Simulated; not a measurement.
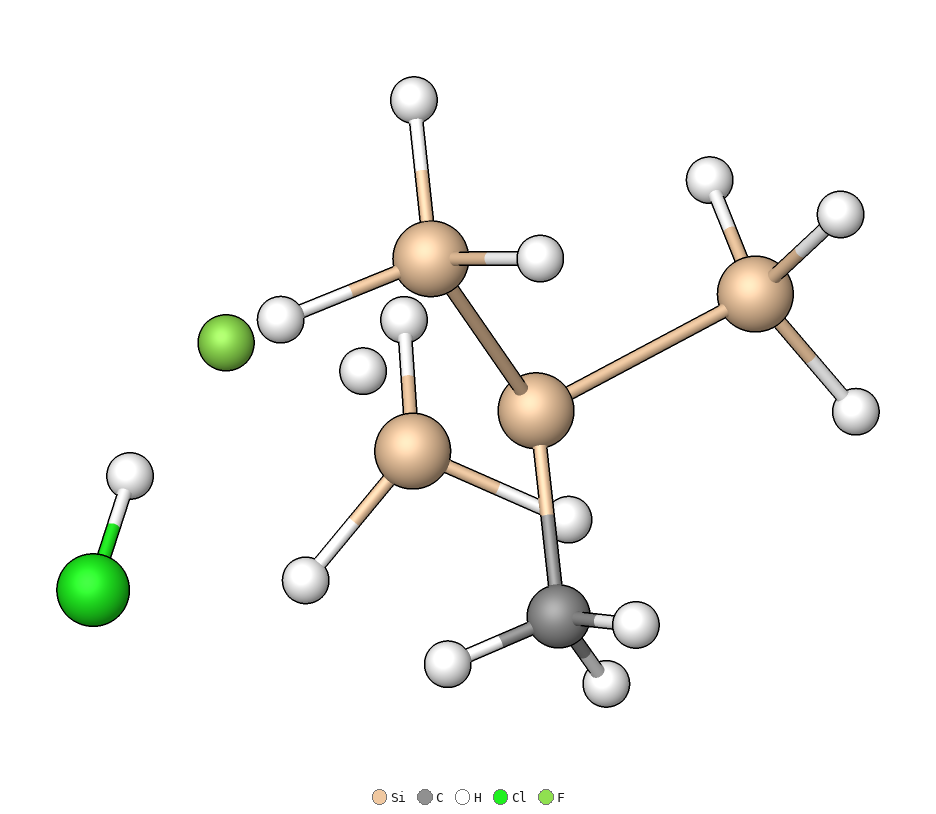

Sticks follow a distance rule. Harmonic vibrations computed with RKS PBE0-D4/def2-TZVP at a stationary point of the same level.

How many imaginary frequencies does it have?

A first-order saddle point: one imaginary frequency, 975i cm⁻¹.

How many vibrational modes are there, and where do they lie?

57 modes: 975i, 37, 42, 56, 61, 82, 96, 105, 110, 128, 145, 158, 174, 244, 270, 329, 339, 429, 446, 492, 516, 518, 544, 556, 586, 623, 678, 722, 776, 810, 843, 853, 901, 907, 928, 932, 935, 939, 976, 1016, 1275, 1446, 1452, 1506, 2118, 2211, 2216, 2230, 2232, 2236, 2248, 2273, 2305, 2596, 3048, 3135, 3144 cm⁻¹.

Time and hardware: the PBE0-D4/def2-TZVP vibrational analysis behind this took 2.8 min on one NVIDIA H100 GPU, with 4 threads of AMD EPYC 7R13. Shared host and GPU; development build.
